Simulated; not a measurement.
## SiH4O (silanol): the energy, rung by rung

The species is SiH4O (6 atoms), meant as a singlet with charge 0. As SMILES, `O[SiH3]`. The shape is that of a PBE0-D4/def2-TZVP optimisation.

| atom | x (Å) | y (Å) | z (Å) |
| --- | --- | --- | --- |
| O | 0.6367 | -1.0303 | 0.4190 |
| Si | -0.0357 | 0.3465 | -0.1870 |
| H | 0.0691 | -1.6292 | 0.9047 |
| H | -1.1283 | 0.0457 | -1.1528 |
| H | 1.0605 | 1.0649 | -0.8756 |
| H | -0.6023 | 1.2024 | 0.8917 |

Quantity: the energy change with the Si2–H5 bond stretched from 1.481 to 2.221 Å, in eV. The values are calculated.

```csv
level,kind,program,value (eV),less FCI/STO-3G,CPU time (all runs)
BLYP/STO-3G (restricted),GGA,unnamed code,2.89,-0.11,1.8 s
PBE/STO-3G (restricted),GGA,unnamed code,2.96,-0.04,1.9 s
revPBE/STO-3G (restricted),GGA,unnamed code,2.92,-0.08,1.8 s
B3LYP/STO-3G (restricted),global hybrid,unnamed code,3.20,+0.20,1.8 s
PBE0/STO-3G (restricted),global hybrid,unnamed code,3.33,+0.33,1.8 s
BCCD(T)/STO-3G (restricted),coupled cluster or CI,unnamed code,3.01,+0.01,0.28 s
CCSDT(Q)/STO-3G (restricted),coupled cluster or CI,unnamed code,3.00,0.00,0.43 s
CCSDTQ/STO-3G (restricted),coupled cluster or CI,unnamed code,3.00,0.00,6.8 s
FCI/STO-3G,exact in the basis,unnamed code,3.00,0.00,5.5 s
```

FCI/STO-3G is exact within its basis and frozen core, so for wave-function methods in that basis the difference is their error; functionals converge differently with the basis, so for them it is only a difference. The first shape isn't each level's own minimum. The values span 2.89 to 3.33 eV. All rows use very small basis sets, so none should be taken for the real molecule's value. In so small a basis fixed costs decide the times, and correlated methods can beat functionals. CPU times are rough (shared hosts).

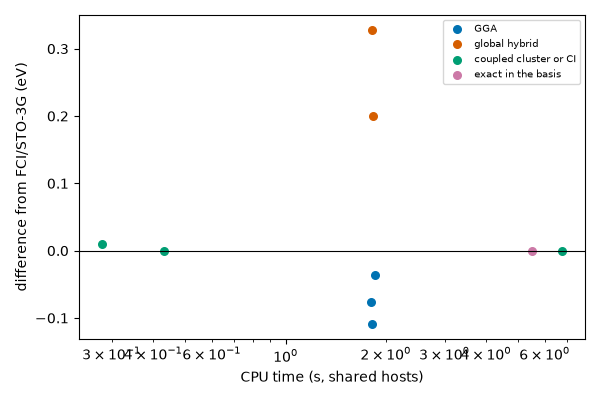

Difference from FCI/STO-3G against processor time, one point a level.
